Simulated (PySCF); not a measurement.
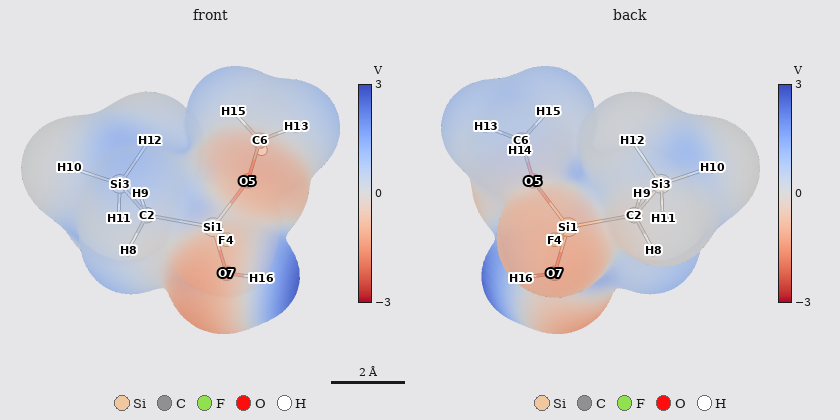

Figure. C$_{2}$H$_{9}$FO$_{2}$Si$_{2}$ (SMILES CO[Si](O)(F)C[SiH3]). The electrostatic potential painted on the density surface at 0.002 e/bohr³, seen from the front and from behind; the colour scale runs from red (negative) to blue (positive).

Geometry: PBE0-D3(BJ)/def2-SVP.

The calculation used PBE0/pcSseg-1, SCF density, gas phase, non-relativistic in PySCF 2.14.0.

```yaml
atoms:
  - { symbol: Si, position_ang: [0.6962, -0.7578, 0.4750] }
  - { symbol: C, position_ang: [0.5161, 0.9920, 1.0307] }
  - { symbol: Si, position_ang: [-1.2408, 1.6740, 0.9981] }
  - { symbol: F, position_ang: [-0.6316, -1.5739, 0.9508] }
  - { symbol: O, position_ang: [0.7932, -0.9660, -1.1546] }
  - { symbol: C, position_ang: [-0.2712, -0.9560, -2.0697] }
  - { symbol: O, position_ang: [2.0414, -1.4109, 1.1525] }
  - { symbol: H, position_ang: [0.8992, 1.0681, 2.0627] }
  - { symbol: H, position_ang: [1.1665, 1.6219, 0.4010] }
  - { symbol: H, position_ang: [-1.2275, 3.1559, 1.1966] }
  - { symbol: H, position_ang: [-2.0645, 1.0527, 2.0755] }
  - { symbol: H, position_ang: [-1.8858, 1.3892, -0.3212] }
  - { symbol: H, position_ang: [-0.0068, -1.5870, -2.9321] }
  - { symbol: H, position_ang: [-1.2016, -1.3483, -1.6259] }
  - { symbol: H, position_ang: [-0.4671, 0.0648, -2.4413] }
  - { symbol: H, position_ang: [2.3383, -2.2460, 0.7774] }
```

Which sites attract a positive test charge, and which a negative one?

Answer. A positive charge is drawn to the negative regions and a negative charge to the positive ones. The most negative region (about −1.3 V) lies over O7, the most positive (about +2.5 V) over H16. O7 is a likely acceptor of a hydrogen bond.

How polar is the molecule by this calculation?

Answer. Its dipole moment is 1.40 D.

The PBE0/pcSseg-1 NMR shielding run behind this (16 atoms in its input) took 27 s on one thread of Arm Neoverse V2, with a peak memory of 0.94 GiB. The host was shared, so the time is rough.
